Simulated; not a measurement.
# MgSe (001) on Ir(100): work function and capacitance, part 3 of 5

How does MgSe (001) on Ir(100) act as a gate dielectric or work-function layer?

Plane-wave DFT, PBE, built-in PAW.

So far, work function, upper face (eV): step 2 (the bare metal) 5.55; step 3 (10 atoms, units 1) 3.62.

## Step 6: Film on the metal, relaxed, 12 atoms, units 2

System of this step: 2 units of MgSe (001) on Ir(100). The cell holds 12 atoms: 8 Ir, 2 Mg and 2 Se. Its edges and angles: a = 3.861 Å, b = 3.861 Å, c = 29.426 Å, α = 90.0°, β = 90.0°, γ = 90.0°. Regions: metal, 8 atoms (8 Ir); film, 4 atoms (2 Mg and 2 Se). Vacuum lies along c.

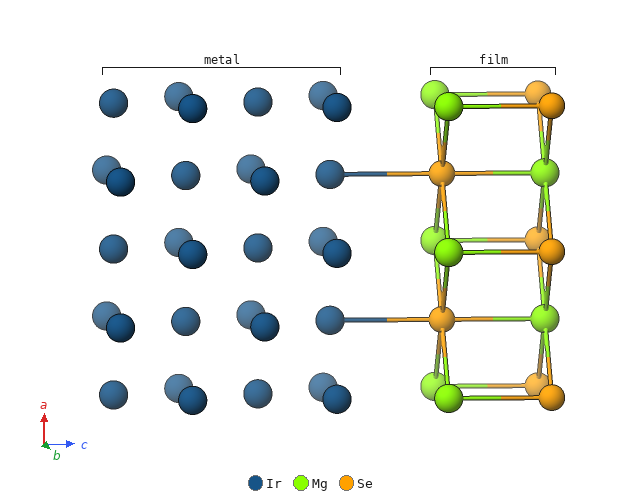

The cell of this step (iridium blue, magnesium green, selenium orange). 2×1×1 cells are drawn. Some periodic images of atoms are drawn too.

The next thickness, treated alike, to see whether the work function has settled and what the added layers screen.

The input, input.yaml:

```yaml
crystal:
  lattice:
    - [3.86080303, 0.0, 0.0]
    - [0.0, 3.86080303, 0.0]
    - [0.0, 0.0, 29.4261574672]
  atoms:
    - { symbol: Ir, position: [0.0, 0.5, 0.305850331] }
    - { symbol: Ir, position: [0.5, 0.0, 0.305850331] }
    - { symbol: Ir, position: [0.0, 0.0, 0.3708169906] }
    - { symbol: Ir, position: [0.5, 0.5, 0.3708169906] }
    - { symbol: Ir, position: [0.0, 0.5, 0.4357836502] }
    - { symbol: Ir, position: [0.5, 0.0, 0.4357836502] }
    - { symbol: Ir, position: [0.0, 0.0, 0.5007503098] }
    - { symbol: Ir, position: [0.5, 0.5, 0.5007503098] }
    - { symbol: Mg, position: [0.0, 0.0, 0.6013750687] }
    - { symbol: Se, position: [0.5, 0.5, 0.6013750687] }
    - { symbol: Mg, position: [0.5, 0.5, 0.694149669] }
    - { symbol: Se, position: [0.0, 0.0, 0.694149669] }
kpoints:
  mp_grid: { grid: [10, 10, 1] }
hamiltonian:
  xc: pbe
scf:
  occupations: { method: fermi_dirac, width: 0.1 }
  convergence: { dr2_threshold: 1.0e-09 }
efield:
  axis: 3
  dipole_correction: true
  ramp_position: 0.97
  ramp_width: 0.06
relax:
  f_tol: 0.01
  max_steps: 90
  constraints: [{ sites: [0, 1, 2, 3] }]
output:
  dos: { projected: true, e_range: [-8, 6] }
  bader: true
  write_potential: true
  write_density: true
  volumetric_format: npy
  elf: true
```

On the command line:

```bash
$ dft run input.yaml --threads 4 --pin off --max-ram 12288MiB --backend cpu --events-out ev --progress --plain --runs-dir out
```

Numbers of over 12 decimals in the logs are rounded to 6 here.

What it wrote:

```text
[...]
Crystal: 12 atoms, lattice volume = 438.620 Å³
Basis set: ecut = 420 eV, 8675 PW (Γ), exchange–correlation on 54×54×400 points (8 copies of the dense FFT grid, shifted against one another)
Bands: 113, of which v1, the nominal top of the filled ones, is band 94 counted from 1 (93 counted from 0)
Symmetry: 8 space group operations
[...]
k-points: 21 of 100
[...]
SCF iter   1: F=—  HF=-110268.075664 eV  |F-HF|=—  |Δ(HF+E_count)|=         —  Δρ=7.33e-3  dr2=4.15e0  ethr=1.77e-3  p=0.183 e·Å  D=7.55e-2 V/Å  ΔV_dip=-2.22 eV  dr2_dipole=1.30e0  V_vac-E_F(+/−)=3.02/5.24 eV  ⟨swp⟩=8.1  Hψ=9981  notcnv=0  defer=29
[...]
SCF iter  12: F=-110267.971064 eV  HF=-110267.971064 eV  |F-HF|=4.82e-9  |Δ(HF+E_count)|=   1.68e-8  Δρ=1.29e-7  dr2=1.14e-10  ethr=1.00e-12  p=0.159 e·Å  D=6.55e-2 V/Å  ΔV_dip=-1.93 eV  dr2_dipole=1.87e-12  V_vac-E_F(+/−)=3.60/5.53 eV  ⟨swp⟩=13.6  Hψ=14417  notcnv=0
SCF 1 converged in 12 iterations: F = -110267.971064 eV  dr2 = 1.14e-10
[...]
relax step   1: F+E_penalty+E_count = -110267.97106356 eV  Δ(F+E_penalty+E_count) = +0.000e0 eV  max|allowed force component| = 9.008e-1 eV/Å  Δτ_max = 0.0000 Å  (12 SCF iters, accepted)
[...]
SCF iter  11: F=-110268.309139 eV  HF=-110268.309139 eV  |F-HF|=2.56e-9  |Δ(HF+E_count)|=   1.20e-8  Δρ=2.58e-7  dr2=6.49e-10  ethr=1.00e-12  p=0.151 e·Å  D=6.23e-2 V/Å  ΔV_dip=-1.83 eV  dr2_dipole=6.69e-12  V_vac-E_F(+/−)=3.74/5.57 eV  ⟨swp⟩=13.4  Hψ=14853  notcnv=0
SCF 2 converged in 11 iterations: F = -110268.309139 eV  dr2 = 6.49e-10
relax step   2: F+E_penalty+E_count = -110268.30913910 eV  Δ(F+E_penalty+E_count) = -3.381e-1 eV  max|allowed force component| = 6.490e-1 eV/Å  Δτ_max = 0.1947 Å  (11 SCF iters, accepted)
[...]
SCF iter  11: F=-110268.385449 eV  HF=-110268.385449 eV  |F-HF|=1.06e-9  |Δ(HF+E_count)|=   4.71e-9  Δρ=1.58e-7  dr2=1.62e-10  ethr=1.00e-12  p=0.136 e·Å  D=5.61e-2 V/Å  ΔV_dip=-1.65 eV  dr2_dipole=2.12e-11  V_vac-E_F(+/−)=3.91/5.56 eV  ⟨swp⟩=13.0  Hψ=14599  notcnv=0
SCF 3 converged in 11 iterations: F = -110268.385449 eV  dr2 = 1.62e-10
relax step   3: F+E_penalty+E_count = -110268.38544920 eV  Δ(F+E_penalty+E_count) = -7.631e-2 eV  max|allowed force component| = 3.230e-1 eV/Å  Δτ_max = 0.1950 Å  (11 SCF iters, accepted)
[...]
relax step   4: F+E_penalty+E_count = -110268.40316664 eV  Δ(F+E_penalty+E_count) = -1.772e-2 eV  max|allowed force component| = 7.625e-2 eV/Å  Δτ_max = 0.0821 Å  (10 SCF iters, accepted)
[...]
relax step   5: F+E_penalty+E_count = -110268.40448569 eV  Δ(F+E_penalty+E_count) = -1.319e-3 eV  max|allowed force component| = 1.448e-2 eV/Å  Δτ_max = 0.0166 Å  (9 SCF iters, accepted)
SCF iter   1: F=—  HF=-110268.405862 eV  |F-HF|=—  |Δ(HF+E_count)|=         —  Δρ=8.58e-5  dr2=3.56e-4  ethr=7.97e-7  p=0.137 e·Å  D=5.63e-2 V/Å  ΔV_dip=-1.66 eV  dr2_dipole=9.52e-5  V_vac-E_F(+/−)=3.90/5.55 eV  ⟨swp⟩=3.0  Hψ=4646  notcnv=0  defer=63
[...]
SCF iter   7: F=-110268.404588 eV  HF=-110268.404588 eV  |F-HF|=2.27e-9  |Δ(HF+E_count)|=   1.69e-8  Δρ=1.76e-7  dr2=3.15e-10  ethr=1.00e-12  p=0.136 e·Å  D=5.60e-2 V/Å  ΔV_dip=-1.65 eV  dr2_dipole=2.47e-12  V_vac-E_F(+/−)=3.91/5.55 eV  ⟨swp⟩=11.8  Hψ=14923  notcnv=0
SCF 6 converged in 7 iterations: F = -110268.404588 eV  dr2 = 3.15e-10
relax step   6: F+E_penalty+E_count = -110268.40458781 eV  Δ(F+E_penalty+E_count) = -1.021e-4 eV  max|allowed force component| = 4.455e-3 eV/Å  Δτ_max = 0.0072 Å  (7 SCF iters, accepted)
[...]
SCF converged after 7 iterations
Free energy (F): -110268.404588 eV
[...]
Internal energy: -110268.040370 eV  (E = F + TS)
E sigma→0 (E₀):  -110268.222479 eV
Entropy (-TS):   -0.364217 eV (-30.351 meV/atom)
Fermi energy:    5.632321 eV
Dipole field:    D = 0.056031 V/Å  (p = 0.135817 e·Å, saw-weighted, corrected)
Work function:   Φ+ = 3.9051 eV   Φ− = 5.5539 eV
[...]
--- Forces (eV/Å), atoms counted from 1 ---
  atom   1  Ir     0.00000000     0.00000000     0.70845003
  atom   2  Ir    -0.00000000     0.00000000     0.70845003
  atom   3  Ir    -0.00000000     0.00000000    -0.71123960
  atom   4  Ir     0.00000000     0.00000000    -0.70366752
  atom   5  Ir     0.00000000     0.00000000    -0.00361143
  atom   6  Ir     0.00000000     0.00000000    -0.00361143
  atom   7  Ir    -0.00000000     0.00000000     0.00445485
  atom   8  Ir     0.00000000     0.00000000     0.00207364
  atom   9  Mg    -0.00000000     0.00000000    -0.00061724
  atom  10  Se     0.00000000     0.00000000     0.00006932
  atom  11  Mg    -0.00000000     0.00000000     0.00013817
  atom  12  Se     0.00000000     0.00000000    -0.00089577
  max |Σ_I F_I| component: 6.94e-6 eV/Å
--- Band table (eV; the first three rows and the last of 21) ---
  k-point 0: bands = [... 90 lower, 5.7680, 5.7680, 6.1057, 6.2428, 6.3766, 6.6435, 6.7285, 6.7285, ... 15 higher]
  k-point 1: bands = [... 90 lower, 5.6876, 5.7009, 6.0213, 6.0627, 6.3644, 6.5169, 6.5411, 6.7119, ... 15 higher]
  k-point 2: bands = [... 90 lower, 5.4084, 5.4112, 5.5424, 5.8504, 6.0078, 6.0877, 6.2334, 6.6095, ... 15 higher]
  k-point 20: bands = [... 90 lower, 5.3512, 5.3512, 5.3903, 5.5475, 5.8873, 6.2662, 6.3065, 6.3065, ... 15 higher]
--- Relaxed structure (6 steps of the walk, 6 accepted, 0 SCFs on fresh bases) ---
  F+E_penalty+E_count = -110268.40458781 eV   max|allowed force component| = 4.455e-3 eV/Å
  atoms:
    - { symbol: Ir, position: [0.0, 0.5, 0.305850331] }
    - { symbol: Ir, position: [0.5, 0.0, 0.305850331] }
    - { symbol: Ir, position: [0.0, 0.0, 0.3708169906] }
    - { symbol: Ir, position: [0.5, 0.5, 0.3708169906] }
    - { symbol: Ir, position: [0, 0.5, 0.437719] }
    - { symbol: Ir, position: [0.5, 0.0, 0.437719] }
    - { symbol: Ir, position: [0, 0.0, 0.499030] }
    - { symbol: Ir, position: [0.5, 0.5, 0.502874] }
    - { symbol: Mg, position: [0, 0.0, 0.592734] }
    - { symbol: Se, position: [0.5, 0.5, 0.589039] }
    - { symbol: Mg, position: [0.5, 0.5, 0.680132] }
    - { symbol: Se, position: [0, 0.0, 0.688563] }
--- Bader charges: 12 sites ---
  site symbol  charge [e]  shift [e]
     0     Ir     -0.0575     0.0000
     1     Ir     -0.0575     0.0000
     2     Ir      0.0438     0.0000
     3     Ir      0.0535     0.0000
     4     Ir      0.0389     0.0001
     5     Ir      0.0389     0.0001
     6     Ir     -0.3256     0.0000
     7     Ir     -0.0224     0.0004
     8     Mg      1.6062     0.0004
     9     Se     -1.3322     0.0001
    10     Mg      1.6207     0.0003
    11     Se     -1.6067     0.0003
  estimated error of the sums over rays = 7.2e-4 e
```

It took 3.8 min on 4 threads of Arm Neoverse V1, shared host; peak memory 1.9 GiB.

Step by step:

```
step  energy less that of the first step (eV)  largest force component (eV/Å)
   1                                   0.0000                          0.9008
   2                                  -0.3381                          0.6490
   3                                  -0.4144                          0.3230
   4                                  -0.4321                          0.0763
   5                                  -0.4334                          0.0145
   6                                  -0.4335                          0.0045
```

Forces are held to the 8 operations that the run works with; a distortion that breaks them can't arise in this run.

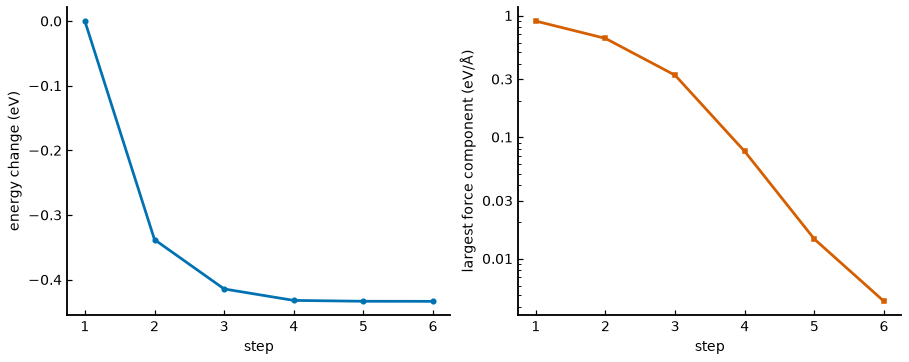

Energy and largest force along the relaxation.

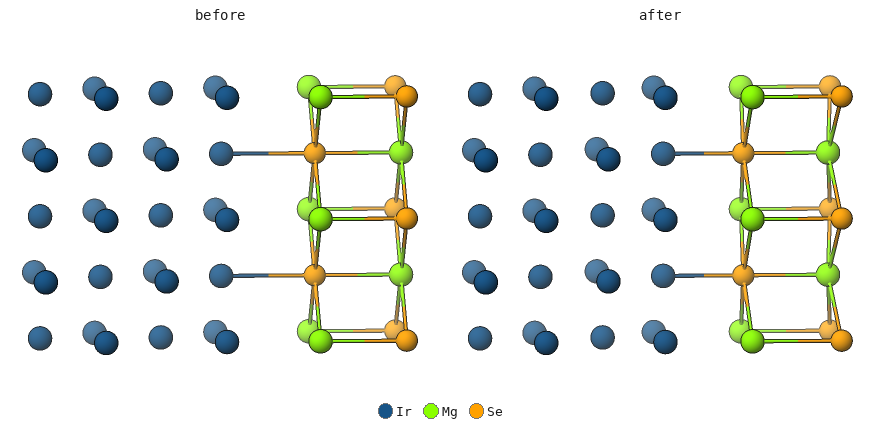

The structure before and after the relaxation, drawn at the same scale.

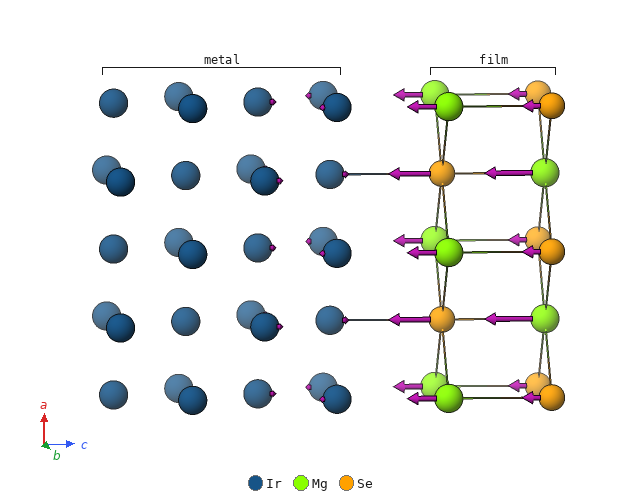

Displacements in the relaxation, exaggerated; the longest in the cell stands for 0.41 Å. 2×1×1 cells are drawn. Some periodic images of atoms are drawn too.

The atoms that moved most (Å):

```
atom     dx     dy      dz  length
Mg11  0.000  0.000  -0.412   0.412
Se10  0.000  0.000  -0.363   0.363
 Mg9  0.000  0.000  -0.254   0.254
Se12  0.000  0.000  -0.164   0.164
 Ir8  0.000  0.000   0.062   0.062
 Ir5  0.000  0.000   0.057   0.057
 Ir6  0.000  0.000   0.057   0.057
 Ir7  0.000  0.000  -0.051   0.051
```

This step gave:

| Item | Value |
| --- | --- |
| energy at zero smearing | -110268.2225 eV |
| work function, upper face | 3.905 eV |
| work function, lower face | 5.554 eV |
| dipole along the normal | 0.1358 e·Å |
| step between the vacuum levels | -1.649 eV |

The density of states has structure finer than the step of the table below, so its rows give means over 0.5 eV, whole bins alone (the curve runs from -8 to 2 eV). Peaks (eV: height): -5.37: 18.9, -4.32: 17.6, -3.37: 25.6, -2.95: 17.2, -2.74: 21.1, -2.04: 21.8, 0.67: 16.6.

Density of states against energy, zero at the Fermi level; means over each step:

```csv
energy (eV),density of states (states/eV a cell)
-7.5,2.84
-7.0,5.20
-6.5,8.54
-6.0,10.2
-5.5,9.53
-5.0,11.9
-4.5,10.6
-4.0,10.4
-3.5,15.4
-3.0,14.4
-2.5,12.6
-2.0,13.3
-1.5,12.1
-1.0,11.1
-0.5,10.2
0.0,11.6
0.5,9.66
1.0,10.3
1.5,4.89
```

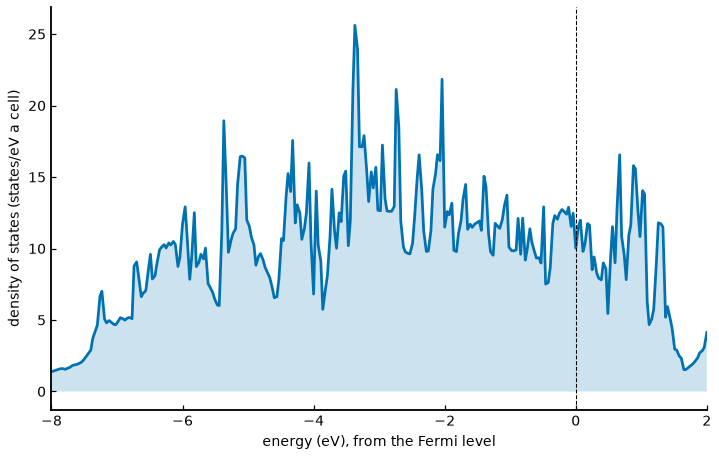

Density of states, plotted against energy.

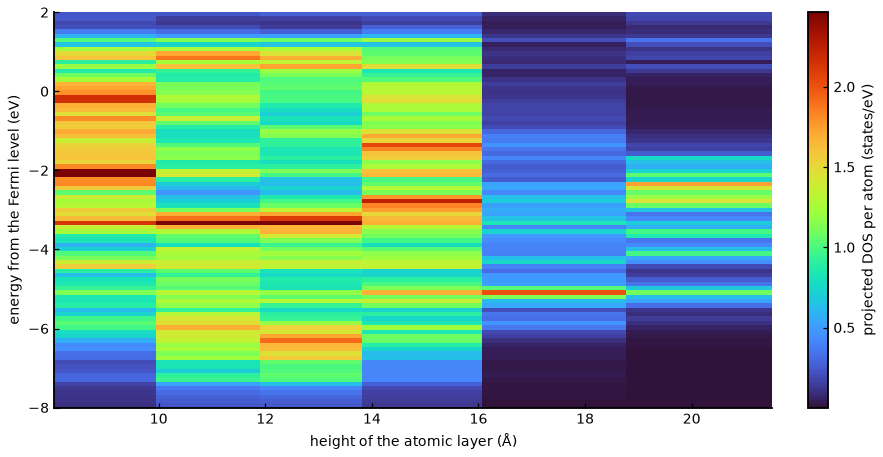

Projected DOS per atom over height of the atomic layer and energy from the Fermi level. Layers: Ir2 Ir2 Ir2 Ir2 MgSe MgSe from below.

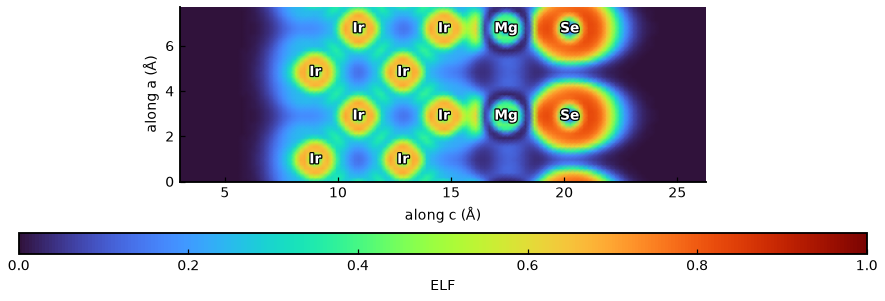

ELF in the ca plane at fractional y = 0.000, with atoms of Ir and Mg and Se within 0.2 Å of it. It is the smooth field of the valence electrons, not physical close to the nuclei. The map starts off the cell's origin, so that atoms lie inside it. The far vacuum is left out of the map.

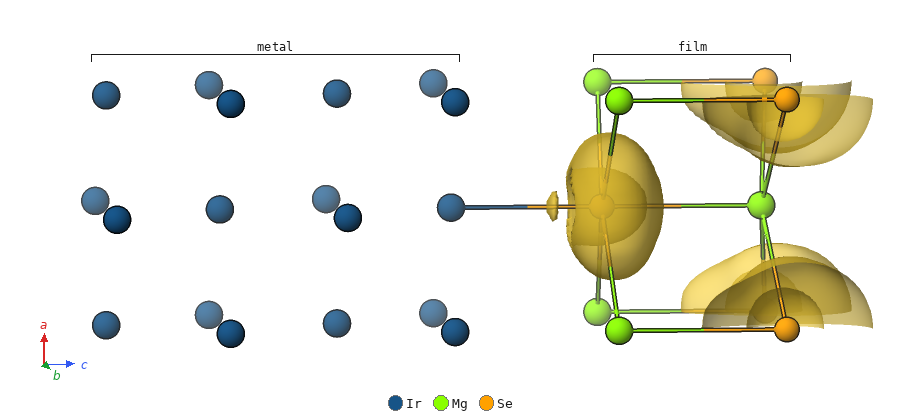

Surface of ELF = 0.75.

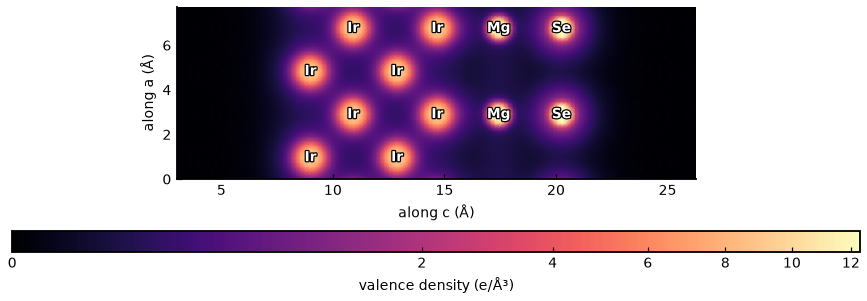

Valence density in the ca plane at fractional y = 0.000, with atoms of Ir and Mg and Se within 0.2 Å of it. It is the smooth field of the valence electrons, not physical close to the nuclei. The map starts off the cell's origin, so that atoms lie inside it. The colour scale is stretched toward low values. The far vacuum is left out of the map.

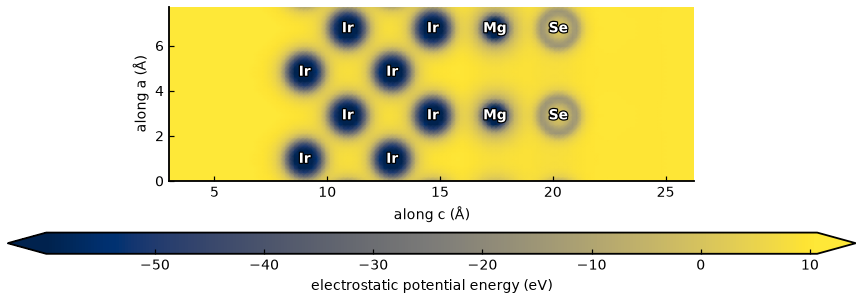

Electrostatic potential energy in the ca plane at fractional y = 0.000, with atoms of Ir and Mg and Se within 0.2 Å of it. With pseudopotentials it is smooth inside the atoms' cores, unlike the true potential. The map starts off the cell's origin, so that atoms lie inside it. The far vacuum is left out of the map.

The relaxation took 6 steps and lowered the energy by 0.43 eV; the largest force on the free atoms ends at 0.0045 eV/Å.

The work function is now 3.91 eV, -1.65 eV from the bare metal.

## Step 7: Single point, 12 atoms, units 2, field 0.1 V/Å

The input, input.yaml:

```yaml
crystal:
  lattice:
    - [3.86080303, 0.0, 0.0]
    - [0.0, 3.86080303, 0.0]
    - [0.0, 0.0, 29.4261574672]
  atoms:
    - { symbol: Ir, position: [0.0, 0.5, 0.305850331] }
    - { symbol: Ir, position: [0.5, 0.0, 0.305850331] }
    - { symbol: Ir, position: [0.0, 0.0, 0.3708169906] }
    - { symbol: Ir, position: [0.5, 0.5, 0.3708169906] }
    - { symbol: Ir, position: [0.0, 0.5, 0.4377185349] }
    - { symbol: Ir, position: [0.5, 0.0, 0.4377185349] }
    - { symbol: Ir, position: [0.0, 0.0, 0.4990304945] }
    - { symbol: Ir, position: [0.5, 0.5, 0.5028740768] }
    - { symbol: Mg, position: [0.0, 0.0, 0.5927335015] }
    - { symbol: Se, position: [0.5, 0.5, 0.5890389277] }
    - { symbol: Mg, position: [0.5, 0.5, 0.6801323753] }
    - { symbol: Se, position: [0.0, 0.0, 0.6885634341] }
kpoints:
  mp_grid: { grid: [10, 10, 1] }
hamiltonian:
  xc: pbe
scf:
  occupations: { method: fermi_dirac, width: 0.1 }
  convergence: { dr2_threshold: 1.0e-10 }
efield:
  axis: 3
  dipole_correction: true
  ramp_position: 0.957
  ramp_width: 0.0732
  amplitude: 0.1
output:
  write_potential: true
  write_density: true
  volumetric_format: npy
```

What it wrote:

```text
[...]
Crystal: 12 atoms, lattice volume = 438.620 Å³
Basis set: ecut = 420 eV, 8675 PW (Γ)
Bands: 113, of which v1, the nominal top of the filled ones, is band 94 counted from 1 (93 counted from 0)
Symmetry: 8 space group operations
[...]
k-points: 21 of 100
[...]
k-point 0: bands = [... 90 lower, 5.7387, 5.7387, 6.0748, 6.2318, 6.3463, 6.6134, 6.6985, 6.6985, ... 15 higher]
  k-point 1: bands = [... 90 lower, 5.6585, 5.6701, 5.9916, 6.0315, 6.3313, 6.4869, 6.5124, 6.6819, ... 15 higher]
  k-point 2: bands = [... 90 lower, 5.3795, 5.3815, 5.5128, 5.8199, 5.9786, 6.0575, 6.2034, 6.5795, ... 15 higher]
  k-point 20: bands = [... 90 lower, 5.3212, 5.3212, 5.3601, 5.5172, 5.8610, 6.2765, 6.2765, 6.2769, ... 15 higher]
[key lines of the parts left out:]
SCF converged after 14 iterations
Free energy (F): -110268.423820 eV
Fermi energy:    5.602121 eV
Dipole field:    D = 0.102951 V/Å  (p = 0.249551 e·Å, saw-weighted, corrected)
```

The job ended after 55 s (4 threads; peak memory 1.9 GiB; 3.6 min of CPU time).

The dipole is 0.250 e·Å.

## Step 8: Single point, 12 atoms, units 2, field -0.1 V/Å

Edit input.yaml of step 7 so:

```diff
@@ -30,3 +30,3 @@
   ramp_width: 0.0732
-  amplitude: 0.1
+  amplitude: -0.1
 output:
```

What it wrote:

```text
[...]
Crystal: 12 atoms, lattice volume = 438.620 Å³
Basis set: ecut = 420 eV, 8675 PW (Γ)
Bands: 113, of which v1, the nominal top of the filled ones, is band 94 counted from 1 (93 counted from 0)
Symmetry: 8 space group operations
[...]
k-points: 21 of 100
[...]
k-point 0: bands = [... 90 lower, 5.7751, 5.7751, 6.1145, 6.2295, 6.3847, 6.6515, 6.7365, 6.7365, ... 15 higher]
  k-point 1: bands = [... 90 lower, 5.6947, 5.7096, 6.0289, 6.0717, 6.3753, 6.5248, 6.5471, 6.7199, ... 15 higher]
  k-point 2: bands = [... 90 lower, 5.4153, 5.4188, 5.5500, 5.8587, 6.0149, 6.0958, 6.2412, 6.6175, ... 15 higher]
  k-point 20: bands = [... 90 lower, 5.3590, 5.3590, 5.3983, 5.5555, 5.8916, 6.2336, 6.3144, 6.3144, ... 15 higher]
[key lines of the parts left out:]
SCF converged after 14 iterations
Free energy (F): -110268.396661 eV
Fermi energy:    5.640398 eV
Dipole field:    D = 0.009070 V/Å  (p = 0.021986 e·Å, saw-weighted, corrected)
```

The job ended after 56 s (4 threads; peak memory 1.9 GiB).

The dipole is 0.0220 e·Å.

(Part 3 of 5 ends here.)

[Logs are printed without paths, hosts, clocks, repeated set-up lines and the standing remarks that a program may print on its own settings, such as how far it seeks lower states.]

[Hosts, paths, dates, database ids (printed as entryN), source tags and the programs' standing remarks are cut or masked in the printed files.]

[Maps of the electrostatic potential energy from the program leave out the sawtooth potential of an applied field or a dipole correction, so their vacuum need not be flat; planar profiles and work functions include it.]
